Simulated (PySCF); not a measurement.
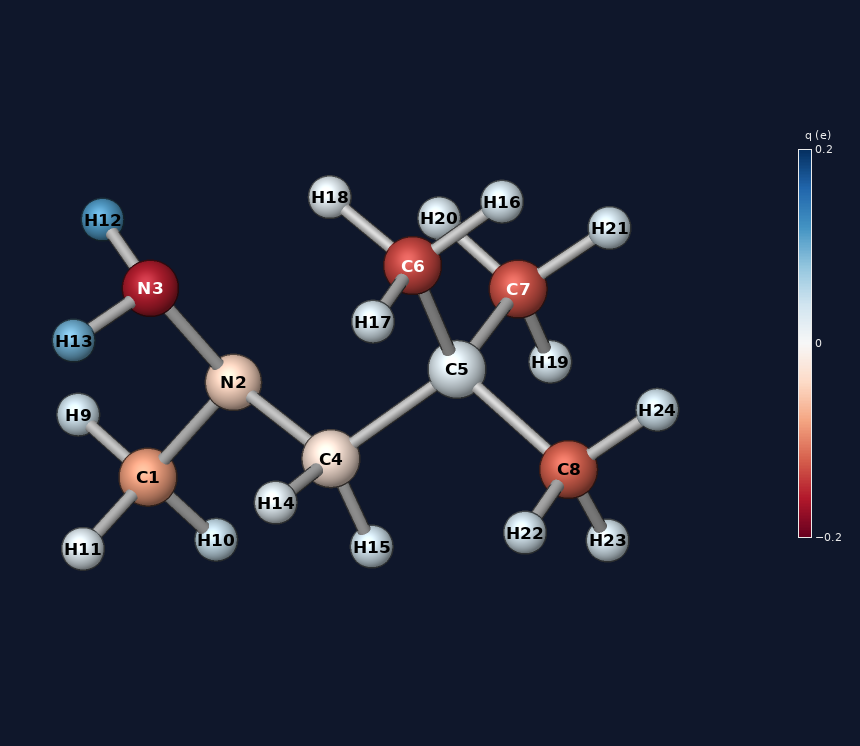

Atoms are coloured by their Hirshfeld charges. The computed structure is the end point of a GFN2-xTB optimisation. No frequency run is at hand to confirm it as a minimum. Method: PBE0/pcSseg-1, gas phase (PySCF 2.14.0).

List the Hirshfeld charges.

```
atom  value (e)
  C1      −0.08
  N2      −0.04
  N3      −0.16
  C4      −0.03
  C5       0.02
  C6      −0.13
  C7      −0.13
  C8      −0.12
  H9       0.04
 H10       0.05
 H11       0.02
 H12       0.11
 H13       0.10
 H14       0.02
 H15       0.04
 H16       0.03
 H17       0.03
 H18       0.02
 H19       0.03
 H20       0.03
 H21       0.03
 H22       0.03
 H23       0.03
 H24       0.04
```

Cost: the PBE0/pcSseg-1 NMR shielding run behind this (24 atoms in its input) took 91 s of wall time on one thread (processor not recorded).
